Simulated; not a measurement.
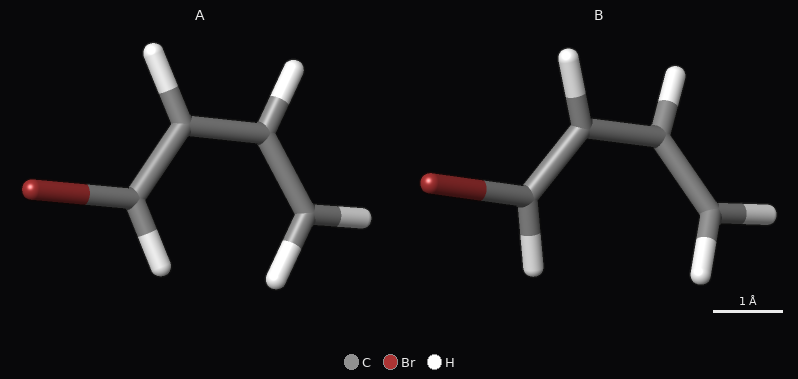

Two geometries of C$_{4}$H$_{5}$Br, drawn at one scale. One is the start of a relaxation, the other its converged end. The picture is a stick view, seen at a tilt.

Method: RKS PBE0-D4/def2-SVP. Set-up: no spin polarisation; force threshold 0.015 eV/Å; at most 40 steps.

**Which of the two is the end point?**

Structure B is the relaxed one. The run was meant to prepare an end point of a later path (torsion) calculation, from a guessed geometry; whether the relaxed structure still is that end point isn't judged here. The energy falls by 6.56 kcal/mol in 10 accepted moves (12 points after the start). Largest force component: 2.6 eV/Å at the start, 0.0046 eV/Å at the end. The line search rejected the trial steps at points 7, 8 of the run, counted from 0. The atom that moves furthest after the best rigid fit is an H atom (0.52 Å). By element the largest moves are H 0.52 Å, Br 0.14 Å, C 0.10 Å. Some distances before and after: C–H 1.038 → 1.093 Å, Br–C 1.825 → 1.873 Å, C–H 1.138 → 1.095 Å, C–C 1.374 → 1.338 Å. Among the angles between lasting bonds that change: C–C–H 119.5° → 123.3°, C–C–H 119.1° → 121.8°. Among other motions, groups turn about C–C by about 30°. The run took 38 s on 2 threads of Arm Neoverse V2, on a shared host, peak memory 0.27 GiB.
